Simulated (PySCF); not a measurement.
## Electronic structure of C₉H₁₅B (SMILES CCCB[C@H]1CCC12C=C2) in real space

Input file:

```
{"job": {"kind": "nmr", "xc": "PBE0", "basis": "pcSseg-1"}, "charge": 0, "multiplicity": 1}
C      3.340464     0.742042    -0.874112
C      1.959462     0.096986    -0.833050
C      1.626605    -0.451779     0.555990
B      0.208190    -1.105150     0.771417
C     -0.951098    -0.906763    -0.264089
C     -2.325979    -1.576413    -0.024093
C     -3.010123    -0.205479     0.106700
C     -1.659258     0.462722    -0.095825
C     -1.346865     1.758228    -0.762884
C     -1.146880     1.716533     0.526834
H      3.563810     1.113799    -1.871974
H      4.107993     0.021248    -0.598517
H      3.392759     1.577566    -0.178712
H      1.922824    -0.717439    -1.560215
H      1.209033     0.835157    -1.121826
H      2.411502    -1.156175     0.849921
H      1.710490     0.370881     1.277024
H      0.011505    -1.674716     1.779044
H     -0.620931    -1.026915    -1.299126
H     -2.684418    -2.177868    -0.857002
H     -2.367964    -2.173359     0.884077
H     -3.470013    -0.014734     1.076320
H     -3.738958     0.015764    -0.673551
H     -1.317689     2.299776    -1.677352
H     -0.835397     2.200233     1.420328
```

Run with:

```sh
OMP_NUM_THREADS=1 python probes_run.py task.json out
```

Geometry: GFN2-xTB.

These are results of PySCF 2.14.0, PBE0/pcSseg-1, SCF density, gas phase, non-relativistic, not measurements.

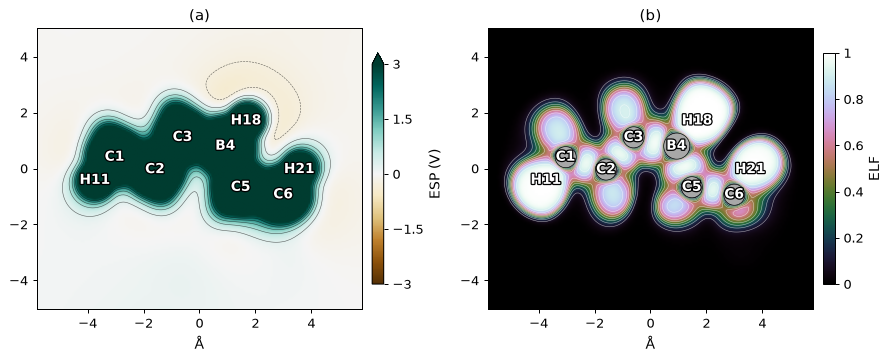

Figure 1. (a) electrostatic potential; (b) electron localisation function on the plane of atoms C5, B4 and H18. Grey discs cover the atomic cores in the ELF map.

**What does the map show?**

The section cuts through C, B and H sites.
C–B (1.57 Å): the ELF peaks at about 1 between the atoms, as expected for localised, covalent bonding.
C–H (1.09 Å): the ELF climbs to about 1 towards the hydrogen, as it does in any bond to H; an ordinary covalent bond to hydrogen.
B–H (1.17 Å): the ELF climbs to about 1 towards the hydrogen: a covalent bond by its length.
In this plane, outside the dense part of the molecule, the potential is most negative (−0.4 V) near H18.

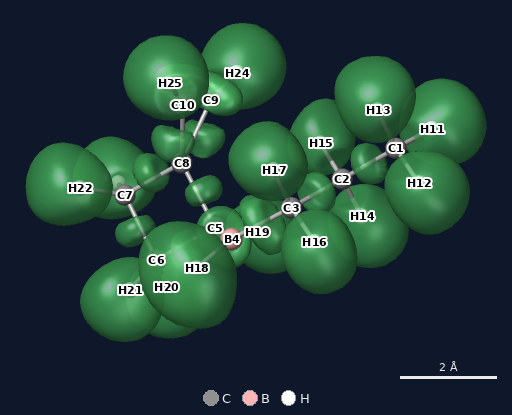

Figure 2. Isosurface of the ELF at 0.8 (green), seen at a tilt. Core shells and regions of very low density are left out.

**Where are the electrons localised?**

The ELF exceeds this value in two regions between bonded B–C atoms (shared pairs), nine regions between bonded C–C atoms (shared pairs) and 15 regions around hydrogen nuclei. Profiles from the grid: C–C (1.31 Å): the ELF peaks at about 0.85 between the atoms (a multiple bond).

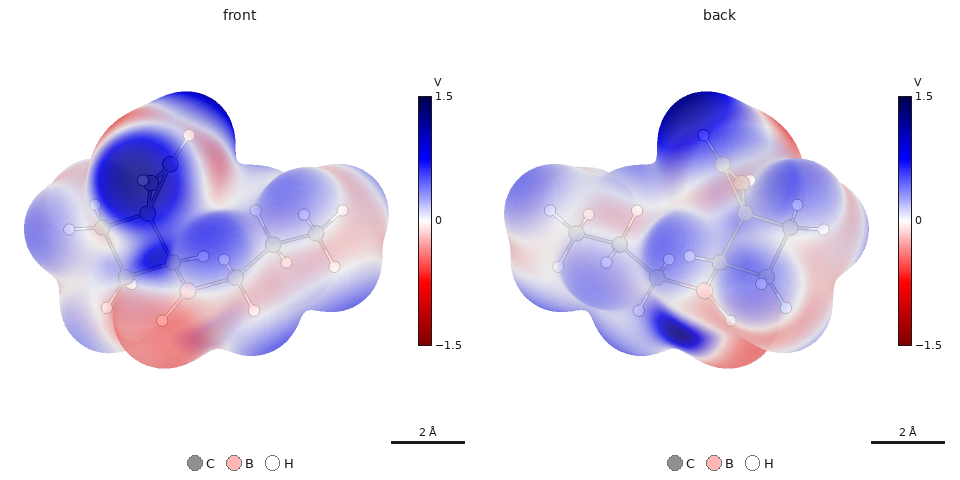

Figure 3. The molecular electrostatic potential painted on the density surface at 0.002 e/bohr³, seen from the front and from behind; red is negative and blue positive.

**Where is the surface potential most negative and most positive?**

The most negative region (about −0.4 V) lies over C9, C10 and H18, the most positive (about +1.2 V) over B4, H24 and H25.

Cost: the PBE0/pcSseg-1 NMR shielding run behind this (25 atoms in its input) took 79 s of wall time on one thread of Arm Neoverse V1, with a peak memory of 1.1 GiB. The host was shared with other jobs, which can slow a run.
